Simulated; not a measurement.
# Hf2Co: one candidate structure, part 3 of 3

Aim: relax Hf2Co from this start, cubic Laves (C15) type (Fd-3m, No. 227), and see where it ends.

DFT PBE, scalar-relativistic, plane waves, PAW. The steps go on from the part before.

## Step 4: Relaxing cell and atoms

The input, input.yaml:

```yaml
crystal:
  lattice:
    - [0.0, 3.909544302, 3.909544302]
    - [3.909544302, 0.0, 3.909544302]
    - [3.909544302, 3.909544302, 0.0]
  atoms:
    - { symbol: Hf, position: [0.125, 0.125, 0.125] }
    - { symbol: Hf, position: [0.625, 0.125, 0.125] }
    - { symbol: Hf, position: [0.125, 0.125, 0.625] }
    - { symbol: Hf, position: [0.125, 0.625, 0.125] }
    - { symbol: Co, position: [0.5, 0.5, 0.5], spin: 1.87 }
    - { symbol: Co, position: [0.75, 0.75, 0.75], spin: 1.87 }
basis:
  ecutwfc: 420
kpoints:
  mp_grid: { grid: [8, 8, 8] }
hamiltonian:
  xc: pbe
scf:
  occupations: { method: gaussian, width: 0.1 }
output:
  forces: true
  stress: true
  eigenvalues: true
  populations: true
  write_density: true
  write_potential: true
  elf: true
  volumetric_format: npy
magnetization:
  spin_polarized: true
relax:
  adjacent_minimum: "off"
  f_tol: 0.01
  max_steps: 80
  cell: { stress_tol: 0.05 }
```

Started as:

```sh
$ dft run input.yaml --threads 1 --pin off --max-ram 2560MiB --backend cpu --events-out ev --progress --plain --runs-dir out
```

The log of the run:

```text
Warning: RAYON_NUM_THREADS=1 ignored (pool sized by the plan → 1); use --threads N
Engine: dft, aarch64-unknown-linux-gnu
Pseudopotentials: kind: paw
Pseudopotential: Hf, paw, valence charge 26, recommended cutoff 420 eV (normal), Hf.paw
Pseudopotential: Co, paw, valence charge 17, recommended cutoff 420 eV (normal), Co.paw
Functional definition: PBE
  parameter kappa = 0.804
  parameter beta = 0.06672455060314922
  exchange = pbe_x(kappa = kappa, mu = beta*pi^2/3)
  correlation = pbe_c(beta = beta)
Crystal: 6 atoms, lattice volume = 119.511 Å³
Basis set: ecut = 420 eV, 2277 PW (Γ), exchange–correlation on 80×80×80 points (8 copies of the dense FFT grid, shifted against one another)
Bands: 86, of which v1, the nominal top of the filled ones, is band 69 counted from 1 (68 counted from 0)
Symmetry: 48 space group operations
Space group: Fd-3m (ITA 227), of the structure as read, at distance tolerance 4.9e-5 Å
Magnetic group: BNS 227.128 (UNI 1630), of the structure as read, at distance tolerance 4.9e-5 Å
k-points: 29 of 512
Non-local potential: Hf, projectors of the file, l = 0: 3, l = 1: 2, l = 2: 2, l = 3: 3
Non-local potential: Co, projectors of the file, l = 0: 3, l = 1: 2, l = 2: 3, l = 3: 1
PAW form: soft (Blöchl's): semilocal exchange-correlation on the pseudo side does not see the compensation charge
PAW one-centre angular grid: Hf, 590 points (default); XC on 64 Gauss nodes
PAW one-centre angular grid: Co, 590 points (default); XC on 64 Gauss nodes
Initial density: superposition of atomic densities (chi_scale 0.1, normalization cell, long waves kept (reshape's long-wave potential 0.00 eV rms))
Starting moments: Σ|m| = 3.74 μB on 2 of 6 sites
Initial wavefunctions: pseudopotential atomic-orbital guess
Functional: x = pbe(κ = 0.804, μ = 0.2195149727645171), c = pbe(β = 0.06672455060314922)
SCF iter   1: F=—  HF=-73137.607517 eV  |F-HF|=—  |Δ(HF+E_count)|=         —  Δρ=1.08e-1 (↑6.38e-2 ↓1.08e-1)  dr2=4.64e1  dr2_m=5.83e-1  M=3.693 μB ∫|m|=4.934 μB  β_m=0.30  ethr=3.10e-3  ⟨swp⟩=5.2  Hψ=14451  notcnv=0  defer=9
Mixer restart at iter 1: flushing history
preconditioner: auto → Kerker (q_TF=auto, 2.794 Å⁻¹)  [metal: Δε(μ)=0.008 eV  Ē_g=15.850 eV  σ=0.100 eV  W_gap=0.04  n_scr=58 (ndim 8)  ℏωp=36.3 eV  f_vac=0.000  D(μ)=8.26/eV (n_scr^D=88)]
spin=Collinear: Kerker preconditioning applied to the charge; magnetization (m = ρ↑ − ρ↓) channel mixes plain (no charge-response kernel on spin).
SCF iter   2: F=—  HF=-73133.207303 eV  |F-HF|=—  |Δ(HF+E_count)|=    4.40e0  Δρ=3.83e-2 (↑2.80e-2 ↓3.83e-2)  dr2=9.37e0  dr2_m=6.17e-1  M=3.580 μB ∫|m|=5.087 μB  β_m=0.35  ethr=3.10e-3  ⟨swp⟩=2.9  Hψ=10536  notcnv=0  defer=501
SCF iter   3: F=—  HF=-73131.842513 eV  |F-HF|=—  |Δ(HF+E_count)|=    1.36e0  Δρ=2.30e-2 (↑2.30e-2 ↓1.66e-2)  dr2=2.86e0  dr2_m=1.89e-1  M=3.429 μB ∫|m|=5.145 μB  β_m=0.53  ethr=3.10e-3  ⟨swp⟩=2.0  Hψ=6142  notcnv=0  defer=517
SCF iter   4: F=—  HF=-73131.895017 eV  |F-HF|=—  |Δ(HF+E_count)|=   5.25e-2  Δρ=2.48e-2 (↑9.38e-3 ↓2.48e-2)  dr2=9.33e-1  dr2_m=7.69e-2  M=3.063 μB ∫|m|=4.885 μB  β_m=0.76  ethr=2.07e-3  ⟨swp⟩=2.3  Hψ=6470  notcnv=0  defer=516
SCF iter   5: F=—  HF=-73132.368451 eV  |F-HF|=—  |Δ(HF+E_count)|=   4.73e-1  Δρ=4.33e-3 (↑4.33e-3 ↓4.12e-3)  dr2=3.03e-2  dr2_m=1.33e-2  M=2.806 μB ∫|m|=4.492 μB  β_m=0.88  ethr=6.76e-4  ⟨swp⟩=2.2  Hψ=10250  notcnv=0  defer=510
SCF iter   6: F=—  HF=-73132.408361 eV  |F-HF|=—  |Δ(HF+E_count)|=         —  Δρ=6.23e-3 (↑5.85e-3 ↓6.23e-3)  dr2=1.73e-2  dr2_m=3.73e-2  M=2.595 μB ∫|m|=4.286 μB  β_m=0.88  ethr=2.20e-5  ⟨swp⟩=2.0  Hψ=9499  notcnv=0  defer=508
Mixer restart at iter 6: flushing history
SCF iter   7: F=—  HF=-73132.416407 eV  |F-HF|=—  |Δ(HF+E_count)|=   8.05e-3  Δρ=2.46e-3 (↑1.93e-3 ↓2.46e-3)  dr2=8.74e-3  dr2_m=2.68e-3  M=2.579 μB ∫|m|=4.261 μB  β_m=0.77  ethr=1.25e-5  ⟨swp⟩=3.1  Hψ=10530  notcnv=0  defer=508
SCF iter   8: F=—  HF=-73132.395423 eV  |F-HF|=—  |Δ(HF+E_count)|=   2.10e-2  Δρ=1.47e-3 (↑1.47e-3 ↓1.36e-3)  dr2=3.21e-3  dr2_m=1.69e-3  M=2.574 μB ∫|m|=4.245 μB  β_m=0.75  ethr=6.33e-6  ⟨swp⟩=3.0  Hψ=10516  notcnv=0  defer=508
SCF iter   9: F=—  HF=-73132.392859 eV  |F-HF|=—  |Δ(HF+E_count)|=   2.56e-3  Δρ=7.00e-4 (↑6.92e-4 ↓7.00e-4)  dr2=1.13e-3  dr2_m=3.83e-6  M=2.590 μB ∫|m|=4.258 μB  β_m=0.87  ethr=2.33e-6  ⟨swp⟩=2.0  Hψ=7582  notcnv=0  defer=508
SCF iter  10: F=—  HF=-73132.392544 eV  |F-HF|=—  |Δ(HF+E_count)|=   3.15e-4  Δρ=3.59e-4 (↑3.59e-4 ↓3.06e-4)  dr2=3.21e-5  dr2_m=1.10e-4  M=2.596 μB ∫|m|=4.261 μB  β_m=0.88  ethr=8.20e-7  ⟨swp⟩=2.0  Hψ=9037  notcnv=0  defer=508
SCF iter  11: F=—  HF=-73132.392441 eV  |F-HF|=—  |Δ(HF+E_count)|=   1.03e-4  Δρ=3.87e-4 (↑1.86e-4 ↓3.87e-4)  dr2=3.02e-4  dr2_m=1.28e-5  M=2.602 μB ∫|m|=4.268 μB  β_m=0.84  ethr=2.33e-8  ⟨swp⟩=3.0  Hψ=10429  notcnv=0  defer=508
SCF iter  12: F=—  HF=-73132.392425 eV  |F-HF|=—  |Δ(HF+E_count)|=   1.63e-5  Δρ=1.32e-4 (↑1.91e-5 ↓1.32e-4)  dr2=2.00e-5  dr2_m=4.71e-6  M=2.600 μB ∫|m|=4.263 μB  β_m=0.92  ethr=2.33e-8  ⟨swp⟩=2.0  Hψ=9063  notcnv=0  defer=508
SCF iter  13: F=—  HF=-73132.392425 eV  |F-HF|=—  |Δ(HF+E_count)|=   2.84e-8  Δρ=1.63e-5 (↑1.44e-5 ↓1.63e-5)  dr2=3.36e-7  dr2_m=2.02e-7  M=2.602 μB ∫|m|=4.263 μB  β_m=0.96  ethr=1.45e-8  ⟨swp⟩=2.5  Hψ=7836  notcnv=0  defer=508
SCF iter  14: F=—  HF=-73132.392425 eV  |F-HF|=—  |Δ(HF+E_count)|=   8.64e-8  Δρ=8.26e-6 (↑5.42e-6 ↓8.26e-6)  dr2=1.11e-7  dr2_m=2.56e-8  M=2.603 μB ∫|m|=4.262 μB  β_m=0.98  ethr=2.43e-10  ⟨swp⟩=2.0  Hψ=8382  notcnv=0  defer=508
SCF iter  15: F=—  HF=-73132.392425 eV  |F-HF|=—  |Δ(HF+E_count)|=   5.97e-8  Δρ=3.17e-6 (↑2.54e-6 ↓3.17e-6)  dr2=1.08e-8  dr2_m=6.41e-9  M=2.603 μB ∫|m|=4.262 μB  β_m=0.99  ethr=8.04e-11  ⟨swp⟩=2.0  Hψ=7324  notcnv=0  defer=508
SCF iter  16: F=—  HF=-73132.392425 eV  |F-HF|=—  |Δ(HF+E_count)|=   2.46e-8  Δρ=4.80e-6 (↑8.89e-7 ↓4.80e-6)  dr2=3.02e-8  dr2_m=5.39e-9  M=2.604 μB ∫|m|=4.262 μB  β_m=0.99  ethr=7.85e-12  ⟨swp⟩=2.0  Hψ=9073  notcnv=0  defer=508
SCF iter  17: F=-73132.392425 eV  HF=-73132.392425 eV  |F-HF|=9.58e-9  |Δ(HF+E_count)|=   3.77e-9  Δρ=2.53e-6 (↑3.10e-7 ↓2.53e-6)  dr2=1.09e-8  dr2_m=1.41e-9  M=2.604 μB ∫|m|=4.262 μB  ethr=7.85e-12  ⟨swp⟩=11.9  Hψ=34334  notcnv=0
SCF 1 converged in 17 iterations: F = -73132.392425 eV  dr2 = 1.09e-8
relax step   1: F+E_penalty+E_count = -73132.39242532 eV  Δ(F+E_penalty+E_count) = +0.000e0 eV  max|allowed force component| = 5.397e-18 eV/Å  Δτ_max = 0.0000 Å  P = +0.211 GPa  Ω = 119.511 Å³  (17 SCF iters, dr2 threshold 1.00e-7 eV, accepted)
[... 20 lines left out ...]
relax step   2: F+E_penalty+E_count = -73132.39235132 eV  Δ(F+E_penalty+E_count) = +7.399e-5 eV  max|allowed force component| = 2.197e-17 eV/Å  Δτ_max = 0.0000 Å  P = -0.124 GPa  Ω = 119.986 Å³  energy of the carried Pulay correction = -2.005e-4 eV  (11 SCF iters, dr2 threshold 1.11e-7 eV, accepted)
[... 15 lines left out ...]
relax step   3: F+E_penalty+E_count = -73132.39249449 eV  Δ(F+E_penalty+E_count) = -1.432e-4 eV  max|allowed force component| = 1.793e-17 eV/Å  Δτ_max = 0.0000 Å  P = -0.000 GPa  Ω = 119.810 Å³  energy of the carried Pulay correction = -1.262e-4 eV  (10 SCF iters, dr2 threshold 3.85e-8 eV, accepted)
[... 14 lines left out ...]
relax step   4: F+E_penalty+E_count = -73132.39259906 eV  Δ(F+E_penalty+E_count) = -1.046e-4 eV  max|allowed force component| = 1.715e-17 eV/Å  Δτ_max = 0.0000 Å  P = +0.000 GPa  Ω = 119.810 Å³  stress off target by 1.39e-4 GPa  SCF on the basis re-selected at this cell (its energy is not comparable with the rows above)  (9 SCF iters)
basis re-selected at this cell: Δ(F+E_penalty+E_count) = -1.046e-4 eV, ΔP = +0.001 GPa vs the last step (what re-selecting the basis moved, of the pressure what is left beyond the Pulay correction that the steps carried, after the strain that the cell walked since its last selection, with what the two solves' SCF thresholds leave and, on support functions, any second-order correction that the steps lacked; it is no measure of the basis error at this ecutwfc). This SCF's stress stands 1.39e-4 GPa from its target on what of the cell is left free (relax.cell.stress_tol is 5.00e-2 GPa) and its largest allowed force component is 1.72e-17 eV/Å (relax.f_tol is 1.00e-2 eV/Å): within both
SCF converged after 9 iterations
Magnetization: 2.6082 μB (70.3041 up, 67.6959 down)
Absolute magnetization: 4.2751 μB (∫|ρ↑−ρ↓|, with the PAW one-centre terms)
Spin contamination: 0.6220 ħ² per cell (⟨S²⟩ above its minimum at these occupations)
Per-site moments (μB) at R_I (Å): [(-0.05340927715059288, 1.1412906702573562), (-0.05340927715059344, 1.1412906702573562), (-0.053409277150593217, 1.1412906702573562), (-0.053409277150593515, 1.1412906702573562), (1.669774231254255, 1.3382819365786371), (1.6697742312542534, 1.338281936578637)]
Free energy (F): -73132.392599 eV
Harris-Foulkes:  -73132.392599 eV  (|F-HF|=2.91e-11)
Internal energy: -73132.338593 eV  (E = F + TS)
E sigma→0 (E₀):  -73132.365596 eV
Entropy (-TS):   -0.054006 eV (-9.001 meV/atom)
Fermi energy:    17.439092 eV
--- Per-component energies (eV) ---
  E_band       = -573.780298
  E_kinetic    = 2610.335982
  E_local      = -28400.151431  (includes V_loc(G=0)·N_el)
  E_nonlocal   = -4058.806121
  E_hartree    = 13027.101714
  E_xc         = -1517.721351
  E_vxc        = -1473.891588  (∫ρ·V_xc dr)
  E_paw        = -30749.259673  (= ΣΔE_a)
  E_vpaw       = 4694.529376  (= ΣTr[D̂ρ^β])
  E_aug_tail   = 0.000130  (compensation charges beyond the density's cutoff)
  E_ewald      = -24043.837844
  E_smearing   = -0.054006  (= −TS)
  E_closure    = 0.000000  (closes the sum)
  Σ components = -73132.392599   (vs F -73132.392599, Δ=0.00e0)
--- Forces (eV/Å), atoms counted from 1 ---
  atom   1  Hf     0.00000000    -0.00000000     0.00000000
  atom   2  Hf     0.00000000    -0.00000000    -0.00000000
  atom   3  Hf     0.00000000     0.00000000     0.00000000
  atom   4  Hf     0.00000000    -0.00000000     0.00000000
  atom   5  Co    -0.00000000    -0.00000000     0.00000000
  atom   6  Co     0.00000000     0.00000000    -0.00000000
  max |Σ_I F_I| component: 6.36e-18 eV/Å
--- Stress (GPa, compression-positive) ---
        0.000139      -0.000000      -0.000000
       -0.000000       0.000139       0.000000
       -0.000000       0.000000       0.000139
  P = ⅓ Tr σ = 0.0001 GPa (0.001 kbar)
--- Band table (eV; the first three rows and the last of 58) ---
  k-point 0 ↑: bands = ["-78.2123", "-78.2119", "-44.0322", "-43.8111", "-43.8111", "-43.8111", "-41.4694", "-41.4694", "-41.4694", "-41.4674", "-41.4674", "-41.4674", "-14.2028", "-13.1934", "-13.1934", "-13.1934", "-12.8775", "-12.8775", "-12.1054", "-12.1054", "-12.1054", "-11.8705", "-11.8705", "-11.8705", "6.0121", "6.0560", "6.0560", "6.0562", "6.0562", "6.0562", "6.0890", "6.0890", "6.0890", "6.1160", "6.1273", "6.1273", "6.1273", "6.1665", "6.1665", "6.1665", "6.1773", "6.1792", "6.1792", "6.1805", "6.1805", "6.1805", "6.1976", "6.1976", "6.1976", "6.2325", "6.2325", "6.2325", "10.6781", "13.0689", "14.5754", "14.5754", "14.5754", "15.4086", "15.4086", "15.4086", "15.5113", "15.5113", "15.5113", "15.5273", "15.5273", "15.8511", "15.8511", "16.4657", "16.4657", "16.4657", "17.2870", "17.2870", "19.5175", "20.3549", "20.3549", "20.3549", "22.4841", "22.4841", "22.4841", "22.5675", "22.5675", "22.5675", "23.1132", "23.1132", "23.2268", "24.0073"]
[... 3 lines left out ...]
--- Relaxed structure (3 steps of the walk, 3 accepted, 1 SCFs on fresh bases) ---
  F+E_penalty+E_count = -73132.39259906 eV   max|allowed force component| = 1.715e-17 eV/Å   (the final SCF, on the basis selected at the relaxed cell)
  cell:  # Å, volume = 119.8097 Å³
    - [-6.687675793175463e-35, 3.912796956334141, 3.912796956334141]
    - [3.912796956334141, 9.553822561679233e-35, 3.912796956334141]
    - [3.912796956334141, 3.912796956334141, -2.2292252643918202e-35]
  atoms:
    - { symbol: Hf, position: [0.125, 0.125, 0.125] }
    - { symbol: Hf, position: [0.6249999999999999, 0.125, 0.125] }
    - { symbol: Hf, position: [0.125, 0.125, 0.6249999999999999] }
    - { symbol: Hf, position: [0.125, 0.6249999999999999, 0.125] }
    - { symbol: Co, position: [0.5, 0.5, 0.5] }
    - { symbol: Co, position: [0.7499999999999999, 0.7499999999999999, 0.7499999999999999] }
--- Löwdin populations: 6 sites ---
  site symbol       q [e]    m [muB]
     0     Hf     26.1106    -0.1590
     1     Hf     26.1106    -0.1590
     2     Hf     26.1106    -0.1590
     3     Hf     26.1106    -0.1590
     4     Co     16.4686     1.6882
     5     Co     16.4686     1.6882
  spilling = 0.004496 (of n_electrons = 138.000000)
```

Wall time 5.2 min (1 thread of Arm Neoverse V1, shared host); peak memory 0.76 GiB.

Step by step:

```csv
step,energy from step 1 (eV/cell),largest force component (eV/Å),pressure (GPa),volume (Å³)
1,0.0000,0.0000,0.21,119.51
2,0.0001,0.0000,-0.12,119.99
3,-0.0001,0.0000,0.00,119.81
4,-0.0002,0.0000,0.00,119.81
```

Step 1 is the start. Step 4 repeats the geometry before it on a plane-wave basis chosen anew for that cell, so its energy need not be comparable with the rows above.

Lengths and angles in the start's conventional setting:

|  | before | after | change |
| --- | --- | --- | --- |
| a (Å) | 7.819 | 7.826 | +0.1 % |
| b (Å) | 7.819 | 7.826 | +0.1 % |
| c (Å) | 7.819 | 7.826 | +0.1 % |
| volume (Å³/atom) | 19.92 | 19.97 | +0.2 % |
| shortest distance (Å) | 2.764 | 2.767 | +0.1 % |
| space group (0.01 Å) | Fd-3m | Fd-3m | same |

Forces and stress were held to the start's 48 operations: a distortion of lower symmetry was not tested.

By site:

```
atom  moment in the atom's sphere (μB)  Löwdin electrons
 Hf1                             -0.05             26.11
 Hf2                             -0.05             26.11
 Hf3                             -0.05             26.11
 Hf4                             -0.05             26.11
 Co5                              1.67             16.47
 Co6                              1.67             16.47
```

The Löwdin counts miss 0.62 of the 138 electrons, which the atomic orbitals do not span, so they are no charges.

Axes a, b and c in the maps are those of this run's conventional cell (a, b, c = 7.826, 7.826, 7.826 Å).

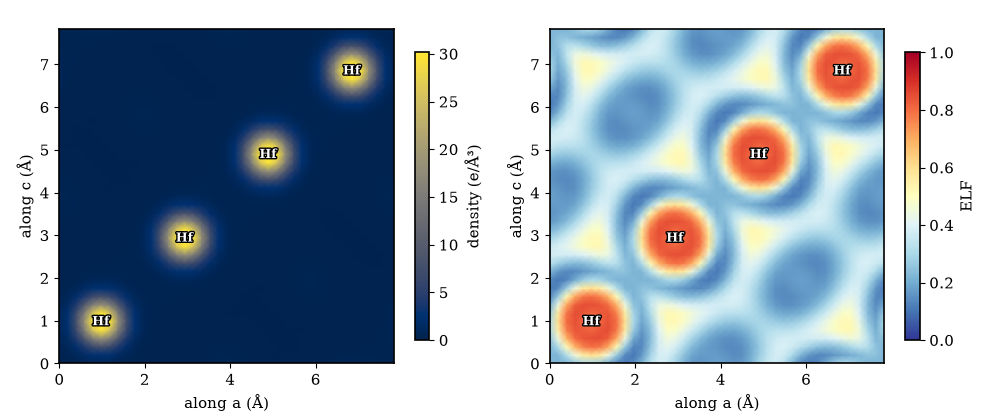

Density (left) and ELF (right) in a lattice plane of the grid's cell (edges 7.83 and 7.83 Å, at 0.125 of the third edge), which holds Hf. Only atoms in the plane are labelled; the density scale stops at 30.14 e/Å³. Both are smooth fields of the valence electrons: close to the nuclei they are not physical.

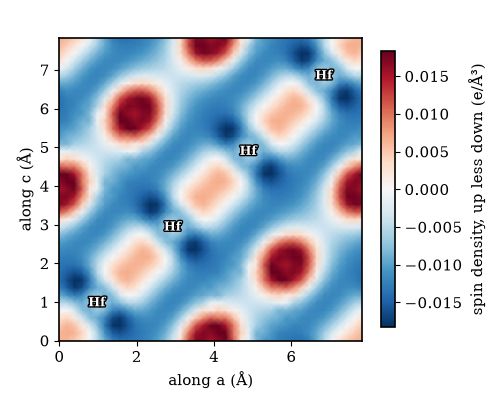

Spin density in a lattice plane of the grid's cell (edges 7.83 and 7.83 Å, at 0.125 of the third edge), which holds Hf.

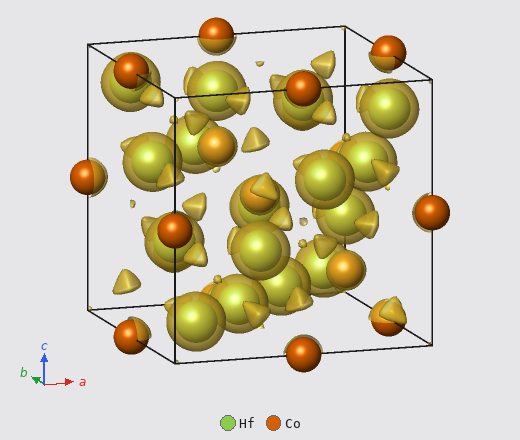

Surface of ELF = 0.47, drawn in one cell.

Maxima of ELF outside the ion cores: 0.53 between the atoms, 1.8 Å from Hf.

## Step 5: Results

The summary covers parts 1 to 3. Changes of volume or cell count from the first structure of part 1.

Formation energies count from the elements, computed with the same settings in runs not shown here.

| quantity | value |
| --- | --- |
| cell (conventional) | a = 7.826 Å, b = 7.826 Å, c = 7.826 Å, α = 90.00°, β = 90.00°, γ = 90.00° |
| space group | Fd-3m (No. 227) |
| volume | 19.97 Å³/atom |
| gap on the mesh | none (metal) |
| formation energy from the elements | +0.897 eV/atom |
| largest moment | 1.67 μB |

In words: The space group stayed Fd-3m, and from the first guess the volume went from 16.53 to 19.97 Å³/atom. The formation energy of +0.90 eV/atom is positive, so the elements lie lower than this structure; another structure of the compound can lie lower. The runs treat Hf without spin-orbit coupling.
